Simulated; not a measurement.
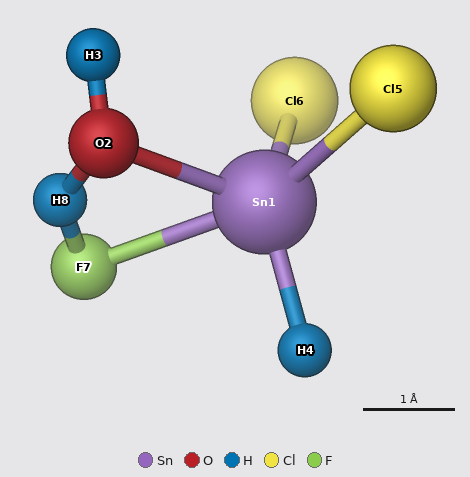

*The input geometry (ball-and-stick view, seen at a tilt; atoms are numbered from 1 in the order of the input). Sticks mark near contacts.*

Molecular dynamics, with input and output: SnH$_{3}$Cl$_{2}$OF (part 1 of 4)

SnH$_{3}$Cl$_{2}$OF, computed with RKS PBE/def2-SVP.

It belongs to a series of runs on one base structure; here: dynamics from the highest image of the converged band. Figures and captions count atoms from 1; the log counts them from 0 in places.

**The input**
```yaml
crystal:
  periodic: [false, false, false]
  atoms:
    - { symbol: Sn, position_ang: [0.108359, -0.200461, -0.074972] }
    - { symbol: O, position_ang: [-0.025572, -0.14604, 2.064519] }
    - { symbol: H, position_ang: [-0.944067, -0.125338, 2.400193] }
    - { symbol: H, position_ang: [1.654665, 0.078913, -0.754217] }
    - { symbol: Cl, position_ang: [-1.089291, 1.846388, -0.323475] }
    - { symbol: Cl, position_ang: [-1.411247, -1.723386, -1.02802] }
    - { symbol: F, position_ang: [1.006547, -1.909102, 1.096762] }
    - { symbol: H, position_ang: [0.496606, -1.234076, 1.897311] }
basis:
  gaussian: { orbitals: def2-SVP }
hamiltonian:
  xc: pbe
md:
  timestep: 0.5
  n_steps: 200
  ensemble: nve
  temperature: 100.0
  initial_velocities: maxwell_boltzmann
  seed: 6218
```

Command:
```bash
dft run input.yaml --threads 2 --pin off --max-ram 3072MiB --backend cpu --events-out ev --progress --plain --runs-dir out
```

**Log**
```
Engine: dft, aarch64-unknown-linux-gnu
Functional definition: PBE
  parameter kappa = 0.804
  parameter beta = 0.06672455060314922
  exchange = pbe_x(kappa = kappa, mu = beta*pi^2/3)
  correlation = pbe_c(beta = beta)
1146 factors; their error is unknown
mean field evaluation 1: about -35659.2754 eV, gradient 5.9e1 eV
mean field evaluation 2: about -35611.0938 eV, gradient 1.5e2 eV
mean field evaluation 4: about -35664.9640 eV, gradient 1.7e1 eV
mean field evaluation 8: about -35665.5018 eV, gradient 6.8e-2 eV
mean field evaluation 16: about -35665.4601 eV, gradient 4.2e-5 eV
mean field -35665.46008944 eV, -1310.6814833698 hartree, gradient 4.2e-5 eV, S^2 0.000000; 0 other end points of the search recorded, 0 dependent functions left out
the calculation of the forces begins
reference -35665.46012662 eV, -1310.6814847363 hartree; 38, 38 occupied and 67, 67 virtual orbitals, 1146 factors
md step     0: t =     0.00 fs  T =   100.0 K  F+E_penalty+E_count = -35665.46008944 eV  E_kin = 0.077556 eV  conserved = -35665.38253344 eV  (27 SCF iters)
these checks for a lower state are left out or cut short: starts, cluster_reference, orbital_swaps, neighbouring_geometries, increment
1146 factors; their error is unknown
mean field -35665.45754928 eV, -1310.6813900205 hartree, gradient 4.6e-6 eV, S^2 0.000000; 0 other end points of the search recorded, 0 dependent functions left out
the calculation of the forces begins
reference -35665.45758642 eV, -1310.6813913856 hartree; 38, 38 occupied and 67, 67 virtual orbitals, 1146 factors
md step     1: t =     0.50 fs  T =    96.8 K  F+E_penalty+E_count = -35665.45754928 eV  E_kin = 0.075067 eV  conserved = -35665.38248276 eV  (30 SCF iters)
[... from here on the SCF iterations and repeated set-up lines of each step are left out, up to the last step ...]
md step     2: t =     1.00 fs  T =    88.4 K  F+E_penalty+E_count = -35665.45082845 eV  E_kin = 0.068537 eV  conserved = -35665.38229123 eV  (30 SCF iters)
md step     3: t =     1.50 fs  T =    78.5 K  F+E_penalty+E_count = -35665.44295574 eV  E_kin = 0.060905 eV  conserved = -35665.38205065 eV  (31 SCF iters)
md step     4: t =     2.00 fs  T =    71.9 K  F+E_penalty+E_count = -35665.43765073 eV  E_kin = 0.055749 eV  conserved = -35665.38190188 eV  (30 SCF iters)
md step     5: t =     2.50 fs  T =    71.2 K  F+E_penalty+E_count = -35665.43718910 eV  E_kin = 0.055249 eV  conserved = -35665.38194023 eV  (30 SCF iters)
md step     6: t =     3.00 fs  T =    75.9 K  F+E_penalty+E_count = -35665.44098824 eV  E_kin = 0.058850 eV  conserved = -35665.38213783 eV  (30 SCF iters)
md step     7: t =     3.50 fs  T =    82.1 K  F+E_penalty+E_count = -35665.44601946 eV  E_kin = 0.063652 eV  conserved = -35665.38236698 eV  (30 SCF iters)
md step     8: t =     4.00 fs  T =    85.4 K  F+E_penalty+E_count = -35665.44871330 eV  E_kin = 0.066215 eV  conserved = -35665.38249844 eV  (30 SCF iters)
md step     9: t =     4.50 fs  T =    83.1 K  F+E_penalty+E_count = -35665.44693383 eV  E_kin = 0.064454 eV  conserved = -35665.38248000 eV  (30 SCF iters)
md step    10: t =     5.00 fs  T =    75.4 K  F+E_penalty+E_count = -35665.44084091 eV  E_kin = 0.058499 eV  conserved = -35665.38234222 eV  (30 SCF iters)
md step    11: t =     5.50 fs  T =    64.9 K  F+E_penalty+E_count = -35665.43248361 eV  E_kin = 0.050326 eV  conserved = -35665.38215804 eV  (30 SCF iters)
md step    12: t =     6.00 fs  T =    55.0 K  F+E_penalty+E_count = -35665.42469207 eV  E_kin = 0.042691 eV  conserved = -35665.38200146 eV  (30 SCF iters)
md step    13: t =     6.50 fs  T =    49.0 K  F+E_penalty+E_count = -35665.41991170 eV  E_kin = 0.037988 eV  conserved = -35665.38192384 eV  (23 SCF iters)
md step    14: t =     7.00 fs  T =    48.2 K  F+E_penalty+E_count = -35665.41936637 eV  E_kin = 0.037419 eV  conserved = -35665.38194729 eV  (23 SCF iters)
md step    15: t =     7.50 fs  T =    52.4 K  F+E_penalty+E_count = -35665.42268604 eV  E_kin = 0.040621 eV  conserved = -35665.38206523 eV  (31 SCF iters)
md step    16: t =     8.00 fs  T =    59.0 K  F+E_penalty+E_count = -35665.42801938 eV  E_kin = 0.045778 eV  conserved = -35665.38224164 eV  (31 SCF iters)
md step    17: t =     8.50 fs  T =    64.7 K  F+E_penalty+E_count = -35665.43262920 eV  E_kin = 0.050216 eV  conserved = -35665.38241279 eV  (30 SCF iters)
md step    18: t =     9.00 fs  T =    66.3 K  F+E_penalty+E_count = -35665.43391350 eV  E_kin = 0.051412 eV  conserved = -35665.38250110 eV  (28 SCF iters)
md step    19: t =     9.50 fs  T =    62.1 K  F+E_penalty+E_count = -35665.43061281 eV  E_kin = 0.048166 eV  conserved = -35665.38244702 eV  (30 SCF iters)
md step    20: t =    10.00 fs  T =    53.4 K  F+E_penalty+E_count = -35665.42368313 eV  E_kin = 0.041428 eV  conserved = -35665.38225538 eV  (31 SCF iters)
md step    21: t =    10.50 fs  T =    44.0 K  F+E_penalty+E_count = -35665.41615191 eV  E_kin = 0.034132 eV  conserved = -35665.38202013 eV  (31 SCF iters)
md step    22: t =    11.00 fs  T =    38.4 K  F+E_penalty+E_count = -35665.41164537 eV  E_kin = 0.029762 eV  conserved = -35665.38188351 eV  (31 SCF iters)
md step    23: t =    11.50 fs  T =    39.1 K  F+E_penalty+E_count = -35665.41224628 eV  E_kin = 0.030310 eV  conserved = -35665.38193642 eV  (29 SCF iters)
md step    24: t =    12.00 fs  T =    45.1 K  F+E_penalty+E_count = -35665.41714746 eV  E_kin = 0.035003 eV  conserved = -35665.38214441 eV  (30 SCF iters)
md step    25: t =    12.50 fs  T =    52.6 K  F+E_penalty+E_count = -35665.42316111 eV  E_kin = 0.040785 eV  conserved = -35665.38237613 eV  (30 SCF iters)
md step    26: t =    13.00 fs  T =    57.0 K  F+E_penalty+E_count = -35665.42667791 eV  E_kin = 0.044174 eV  conserved = -35665.38250411 eV  (30 SCF iters)
md step    27: t =    13.50 fs  T =    55.6 K  F+E_penalty+E_count = -35665.42561982 eV  E_kin = 0.043139 eV  conserved = -35665.38248066 eV  (30 SCF iters)
md step    28: t =    14.00 fs  T =    48.9 K  F+E_penalty+E_count = -35665.42023703 eV  E_kin = 0.037898 eV  conserved = -35665.38233887 eV  (30 SCF iters)
md step    29: t =    14.50 fs  T =    39.3 K  F+E_penalty+E_count = -35665.41264644 eV  E_kin = 0.030492 eV  conserved = -35665.38215405 eV  (29 SCF iters)
md step    30: t =    15.00 fs  T =    30.5 K  F+E_penalty+E_count = -35665.40569221 eV  E_kin = 0.023692 eV  conserved = -35665.38200020 eV  (31 SCF iters)
md step    31: t =    15.50 fs  T =    25.6 K  F+E_penalty+E_count = -35665.40177850 eV  E_kin = 0.019851 eV  conserved = -35665.38192764 eV  (24 SCF iters)
md step    32: t =    16.00 fs  T =    25.9 K  F+E_penalty+E_count = -35665.40204704 eV  E_kin = 0.020089 eV  conserved = -35665.38195755 eV  (24 SCF iters)
md step    33: t =    16.50 fs  T =    30.9 K  F+E_penalty+E_count = -35665.40602615 eV  E_kin = 0.023945 eV  conserved = -35665.38208133 eV  (31 SCF iters)
md step    34: t =    17.00 fs  T =    38.1 K  F+E_penalty+E_count = -35665.41177580 eV  E_kin = 0.029515 eV  conserved = -35665.38226046 eV  (30 SCF iters)
md step    35: t =    17.50 fs  T =    44.0 K  F+E_penalty+E_count = -35665.41652549 eV  E_kin = 0.034097 eV  conserved = -35665.38242829 eV  (31 SCF iters)
md step    36: t =    18.00 fs  T =    45.4 K  F+E_penalty+E_count = -35665.41774200 eV  E_kin = 0.035237 eV  conserved = -35665.38250512 eV  (30 SCF iters)
md step    37: t =    18.50 fs  T =    41.2 K  F+E_penalty+E_count = -35665.41436305 eV  E_kin = 0.031930 eV  conserved = -35665.38243333 eV  (28 SCF iters)
md step    38: t =    19.00 fs  T =    32.8 K  F+E_penalty+E_count = -35665.40763409 eV  E_kin = 0.025409 eV  conserved = -35665.38222530 eV  (31 SCF iters)
md step    39: t =    19.50 fs  T =    24.3 K  F+E_penalty+E_count = -35665.40084489 eV  E_kin = 0.018860 eV  conserved = -35665.38198505 eV  (31 SCF iters)
md step    40: t =    20.00 fs  T =    20.4 K  F+E_penalty+E_count = -35665.39770517 eV  E_kin = 0.015846 eV  conserved = -35665.38185918 eV  (23 SCF iters)
md step    41: t =    20.50 fs  T =    23.5 K  F+E_penalty+E_count = -35665.40013866 eV  E_kin = 0.018207 eV  conserved = -35665.38193145 eV  (23 SCF iters)
md step    42: t =    21.00 fs  T =    32.1 K  F+E_penalty+E_count = -35665.40704164 eV  E_kin = 0.024888 eV  conserved = -35665.38215381 eV  (30 SCF iters)
md step    43: t =    21.50 fs  T =    42.0 K  F+E_penalty+E_count = -35665.41499382 eV  E_kin = 0.032607 eV  conserved = -35665.38238644 eV  (30 SCF iters)
md step    44: t =    22.00 fs  T =    48.8 K  F+E_penalty+E_count = -35665.42034898 eV  E_kin = 0.037845 eV  conserved = -35665.38250408 eV  (30 SCF iters)
md step    45: t =    22.50 fs  T =    49.9 K  F+E_penalty+E_count = -35665.42116241 eV  E_kin = 0.038695 eV  conserved = -35665.38246736 eV  (30 SCF iters)
md step    46: t =    23.00 fs  T =    45.8 K  F+E_penalty+E_count = -35665.41786355 eV  E_kin = 0.035545 eV  conserved = -35665.38231852 eV  (30 SCF iters)
md step    47: t =    23.50 fs  T =    39.4 K  F+E_penalty+E_count = -35665.41266952 eV  E_kin = 0.030534 eV  conserved = -35665.38213554 eV  (31 SCF iters)
md step    48: t =    24.00 fs  T =    34.0 K  F+E_penalty+E_count = -35665.40839146 eV  E_kin = 0.026400 eV  conserved = -35665.38199179 eV  (31 SCF iters)
md step    49: t =    24.50 fs  T =    32.7 K  F+E_penalty+E_count = -35665.40727304 eV  E_kin = 0.025338 eV  conserved = -35665.38193454 eV  (23 SCF iters)
md step    50: t =    25.00 fs  T =    36.4 K  F+E_penalty+E_count = -35665.41021403 eV  E_kin = 0.028233 eV  conserved = -35665.38198079 eV  (23 SCF iters)
md step    51: t =    25.50 fs  T =    44.3 K  F+E_penalty+E_count = -35665.41648527 eV  E_kin = 0.034368 eV  conserved = -35665.38211749 eV  (30 SCF iters)
md step    52: t =    26.00 fs  T =    53.7 K  F+E_penalty+E_count = -35665.42394756 eV  E_kin = 0.041646 eV  conserved = -35665.38230138 eV  (30 SCF iters)
md step    53: t =    26.50 fs  T =    61.0 K  F+E_penalty+E_count = -35665.42976162 eV  E_kin = 0.047299 eV  conserved = -35665.38246261 eV  (31 SCF iters)
md step    54: t =    27.00 fs  T =    63.2 K  F+E_penalty+E_count = -35665.43149993 eV  E_kin = 0.048977 eV  conserved = -35665.38252261 eV  (30 SCF iters)
md step    55: t =    27.50 fs  T =    59.2 K  F+E_penalty+E_count = -35665.42835624 eV  E_kin = 0.045925 eV  conserved = -35665.38243142 eV  (30 SCF iters)
md step    56: t =    28.00 fs  T =    51.1 K  F+E_penalty+E_count = -35665.42186051 eV  E_kin = 0.039647 eV  conserved = -35665.38221371 eV  (30 SCF iters)
md step    57: t =    28.50 fs  T =    43.1 K  F+E_penalty+E_count = -35665.41543217 eV  E_kin = 0.033450 eV  conserved = -35665.38198213 eV  (28 SCF iters)
md step    58: t =    29.00 fs  T =    39.7 K  F+E_penalty+E_count = -35665.41263747 eV  E_kin = 0.030759 eV  conserved = -35665.38187827 eV  (30 SCF iters)
md step    59: t =    29.50 fs  T =    42.7 K  F+E_penalty+E_count = -35665.41506386 eV  E_kin = 0.033095 eV  conserved = -35665.38196930 eV  (30 SCF iters)
md step    60: t =    30.00 fs  T =    50.5 K  F+E_penalty+E_count = -35665.42132838 eV  E_kin = 0.039136 eV  conserved = -35665.38219202 eV  (31 SCF iters)
md step    61: t =    30.50 fs  T =    58.8 K  F+E_penalty+E_count = -35665.42800864 eV  E_kin = 0.045602 eV  conserved = -35665.38240626 eV  (31 SCF iters)
md step    62: t =    31.00 fs  T =    63.5 K  F+E_penalty+E_count = -35665.43174484 eV  E_kin = 0.049247 eV  conserved = -35665.38249822 eV  (31 SCF iters)
md step    63: t =    31.50 fs  T =    62.6 K  F+E_penalty+E_count = -35665.43099937 eV  E_kin = 0.048559 eV  conserved = -35665.38244086 eV  (30 SCF iters)
md step    64: t =    32.00 fs  T =    57.1 K  F+E_penalty+E_count = -35665.42653997 eV  E_kin = 0.044258 eV  conserved = -35665.38228213 eV  (30 SCF iters)
md step    65: t =    32.50 fs  T =    49.8 K  F+E_penalty+E_count = -35665.42075778 eV  E_kin = 0.038659 eV  conserved = -35665.38209925 eV  (31 SCF iters)
md step    66: t =    33.00 fs  T =    44.5 K  F+E_penalty+E_count = -35665.41647923 eV  E_kin = 0.034518 eV  conserved = -35665.38196150 eV  (31 SCF iters)
md step    67: t =    33.50 fs  T =    43.8 K  F+E_penalty+E_count = -35665.41586360 eV  E_kin = 0.033952 eV  conserved = -35665.38191202 eV  (30 SCF iters)
md step    68: t =    34.00 fs  T =    48.6 K  F+E_penalty+E_count = -35665.41969244 eV  E_kin = 0.037728 eV  conserved = -35665.38196481 eV  (30 SCF iters)
md step    69: t =    34.50 fs  T =    58.1 K  F+E_penalty+E_count = -35665.42713498 eV  E_kin = 0.045030 eV  conserved = -35665.38210485 eV  (30 SCF iters)
md step    70: t =    35.00 fs  T =    69.3 K  F+E_penalty+E_count = -35665.43599796 eV  E_kin = 0.053710 eV  conserved = -35665.38228836 eV  (30 SCF iters)
md step    71: t =    35.50 fs  T =    78.7 K  F+E_penalty+E_count = -35665.44344477 eV  E_kin = 0.060998 eV  conserved = -35665.38244633 eV  (30 SCF iters)
md step    72: t =    36.00 fs  T =    83.3 K  F+E_penalty+E_count = -35665.44709277 eV  E_kin = 0.064590 eV  conserved = -35665.38250289 eV  (30 SCF iters)
md step    73: t =    36.50 fs  T =    82.2 K  F+E_penalty+E_count = -35665.44618010 eV  E_kin = 0.063768 eV  conserved = -35665.38241219 eV  (30 SCF iters)
md step    74: t =    37.00 fs  T =    77.4 K  F+E_penalty+E_count = -35665.44221760 eV  E_kin = 0.060015 eV  conserved = -35665.38220264 eV  (30 SCF iters)
md step    75: t =    37.50 fs  T =    72.9 K  F+E_penalty+E_count = -35665.43848917 eV  E_kin = 0.056502 eV  conserved = -35665.38198701 eV  (30 SCF iters)
md step    76: t =    38.00 fs  T =    72.7 K  F+E_penalty+E_count = -35665.43831227 eV  E_kin = 0.056410 eV  conserved = -35665.38190226 eV  (28 SCF iters)
md step    77: t =    38.50 fs  T =    78.6 K  F+E_penalty+E_count = -35665.44298897 eV  E_kin = 0.060981 eV  conserved = -35665.38200810 eV  (29 SCF iters)
md step    78: t =    39.00 fs  T =    88.6 K  F+E_penalty+E_count = -35665.45092505 eV  E_kin = 0.068688 eV  conserved = -35665.38223720 eV  (30 SCF iters)
md step    79: t =    39.50 fs  T =    98.2 K  F+E_penalty+E_count = -35665.45862716 eV  E_kin = 0.076177 eV  conserved = -35665.38244975 eV  (30 SCF iters)
md step    80: t =    40.00 fs  T =   103.5 K  F+E_penalty+E_count = -35665.46279645 eV  E_kin = 0.080261 eV  conserved = -35665.38253540 eV  (30 SCF iters)
md step    81: t =    40.50 fs  T =   102.6 K  F+E_penalty+E_count = -35665.46203246 eV  E_kin = 0.079562 eV  conserved = -35665.38247027 eV  (30 SCF iters)
md step    82: t =    41.00 fs  T =    96.6 K  F+E_penalty+E_count = -35665.45726135 eV  E_kin = 0.074957 eV  conserved = -35665.38230432 eV  (30 SCF iters)
md step    83: t =    41.50 fs  T =    88.8 K  F+E_penalty+E_count = -35665.45101662 eV  E_kin = 0.068900 eV  conserved = -35665.38211616 eV  (29 SCF iters)
md step    84: t =    42.00 fs  T =    82.8 K  F+E_penalty+E_count = -35665.44622496 eV  E_kin = 0.064248 eV  conserved = -35665.38197661 eV  (29 SCF iters)
md step    85: t =    42.50 fs  T =    81.4 K  F+E_penalty+E_count = -35665.44508061 eV  E_kin = 0.063151 eV  conserved = -35665.38192992 eV  (29 SCF iters)
md step    86: t =    43.00 fs  T =    85.5 K  F+E_penalty+E_count = -35665.44832014 eV  E_kin = 0.066330 eV  conserved = -35665.38198984 eV  (29 SCF iters)
md step    87: t =    43.50 fs  T =    93.9 K  F+E_penalty+E_count = -35665.45499537 eV  E_kin = 0.072856 eV  conserved = -35665.38213892 eV  (29 SCF iters)
md step    88: t =    44.00 fs  T =   103.7 K  F+E_penalty+E_count = -35665.46276302 eV  E_kin = 0.080434 eV  conserved = -35665.38232917 eV  (29 SCF iters)
md step    89: t =    44.50 fs  T =   111.1 K  F+E_penalty+E_count = -35665.46866893 eV  E_kin = 0.086182 eV  conserved = -35665.38248730 eV  (29 SCF iters)
md step    90: t =    45.00 fs  T =   113.2 K  F+E_penalty+E_count = -35665.47030901 eV  E_kin = 0.087773 eV  conserved = -35665.38253571 eV  (29 SCF iters)
md step    91: t =    45.50 fs  T =   109.1 K  F+E_penalty+E_count = -35665.46702048 eV  E_kin = 0.084589 eV  conserved = -35665.38243118 eV  (29 SCF iters)
md step    92: t =    46.00 fs  T =   100.9 K  F+E_penalty+E_count = -35665.46049618 eV  E_kin = 0.078289 eV  conserved = -35665.38220745 eV  (29 SCF iters)
md step    93: t =    46.50 fs  T =    93.1 K  F+E_penalty+E_count = -35665.45421055 eV  E_kin = 0.072230 eV  conserved = -35665.38198050 eV  (29 SCF iters)
md step    94: t =    47.00 fs  T =    89.9 K  F+E_penalty+E_count = -35665.45163731 eV  E_kin = 0.069752 eV  conserved = -35665.38188525 eV  (29 SCF iters)
md step    95: t =    47.50 fs  T =    93.2 K  F+E_penalty+E_count = -35665.45423313 eV  E_kin = 0.072257 eV  conserved = -35665.38197651 eV  (29 SCF iters)
md step    96: t =    48.00 fs  T =   101.1 K  F+E_penalty+E_count = -35665.46062202 eV  E_kin = 0.078436 eV  conserved = -35665.38218644 eV  (28 SCF iters)
md step    97: t =    48.50 fs  T =   109.9 K  F+E_penalty+E_count = -35665.46759154 eV  E_kin = 0.085209 eV  conserved = -35665.38238206 eV  (29 SCF iters)
md step    98: t =    49.00 fs  T =   115.6 K  F+E_penalty+E_count = -35665.47208443 eV  E_kin = 0.089623 eV  conserved = -35665.38246174 eV  (29 SCF iters)
md step    99: t =    49.50 fs  T =   116.5 K  F+E_penalty+E_count = -35665.47277230 eV  E_kin = 0.090366 eV  conserved = -35665.38240608 eV  (29 SCF iters)
md step   100: t =    50.00 fs  T =   113.7 K  F+E_penalty+E_count = -35665.47041784 eV  E_kin = 0.088155 eV  conserved = -35665.38226265 eV  (29 SCF iters)
md step   101: t =    50.50 fs  T =   109.7 K  F+E_penalty+E_count = -35665.46719101 eV  E_kin = 0.085088 eV  conserved = -35665.38210311 eV  (29 SCF iters)
md step   102: t =    51.00 fs  T =   107.8 K  F+E_penalty+E_count = -35665.46556242 eV  E_kin = 0.083572 eV  conserved = -35665.38199002 eV  (29 SCF iters)
md step   103: t =    51.50 fs  T =   110.0 K  F+E_penalty+E_count = -35665.46730697 eV  E_kin = 0.085346 eV  conserved = -35665.38196093 eV  (29 SCF iters)
md step   104: t =    52.00 fs  T =   117.2 K  F+E_penalty+E_count = -35665.47288437 eV  E_kin = 0.090858 eV  conserved = -35665.38202619 eV  (29 SCF iters)
md step   105: t =    52.50 fs  T =   127.8 K  F+E_penalty+E_count = -35665.48126526 eV  E_kin = 0.099096 eV  conserved = -35665.38216917 eV  (30 SCF iters)
md step   106: t =    53.00 fs  T =   139.1 K  F+E_penalty+E_count = -35665.49020874 eV  E_kin = 0.107862 eV  conserved = -35665.38234635 eV  (29 SCF iters)
md step   107: t =    53.50 fs  T =   147.6 K  F+E_penalty+E_count = -35665.49697846 eV  E_kin = 0.114488 eV  conserved = -35665.38249056 eV  (29 SCF iters)
```

The PBE/def2-SVP dynamics run behind this (8 atoms in its input) took 6.7 min of wall time on 2 threads of Arm Neoverse V1, with a peak memory of 0.14 GiB. The host was shared, and the program was a development build.
